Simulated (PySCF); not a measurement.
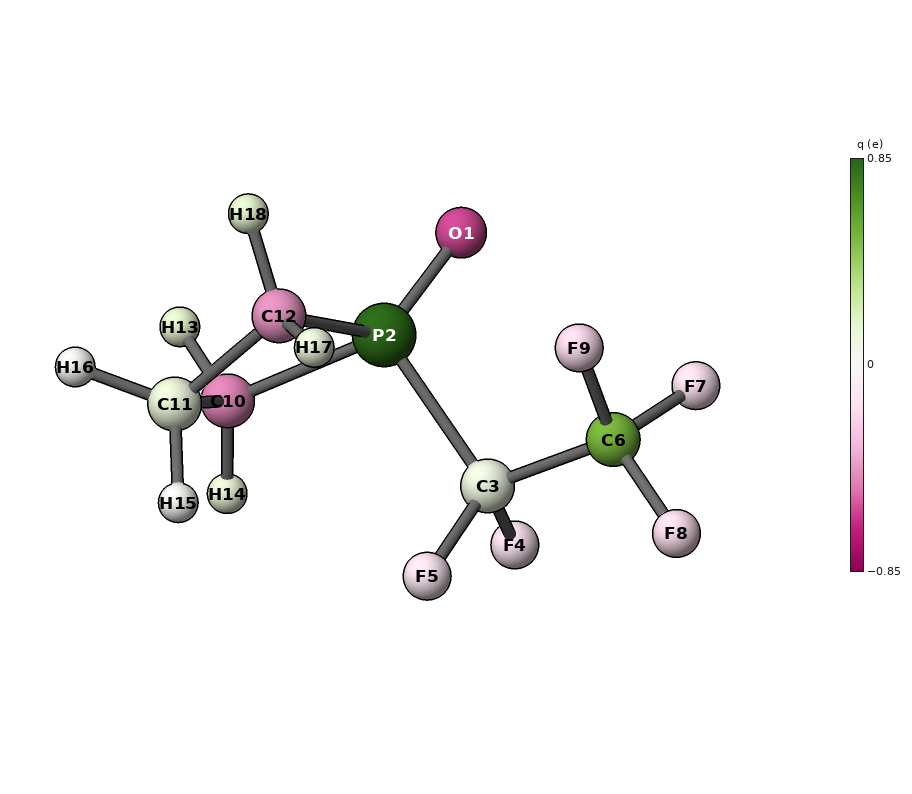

Atoms are coloured by their ESP-fitted charges. The computed structure is the end point of a GFN2-xTB optimisation. No frequency run is at hand to confirm it as a minimum. Method: PBE0/pcSseg-1, gas phase (PySCF 2.14.0).

Which atom carries the highest charge (most positive or least negative)?

P2 (0.81 e).

And the lowest?

O1 (−0.59 e).

List the ESP-fitted charges.

```
atom  value (e)
  O1      −0.59
  P2       0.81
  C3       0.10
  F4      −0.14
  F5      −0.12
  C6       0.52
  F7      −0.14
  F8      −0.16
  F9      −0.19
 C10      −0.46
 C11       0.12
 C12      −0.43
 H13       0.17
 H14       0.14
 H15       0.02
 H16       0.03
 H17       0.12
 H18       0.17
```

The geometry is semi-empirical. Around P such bond lengths and angles can be off by a tenth of an ångström or more and by several degrees, and values that hang on the shape move with them.

Timing: the PBE0/pcSseg-1 NMR shielding run behind this (18 atoms in its input) took 3.1 min on one thread (processor not recorded).
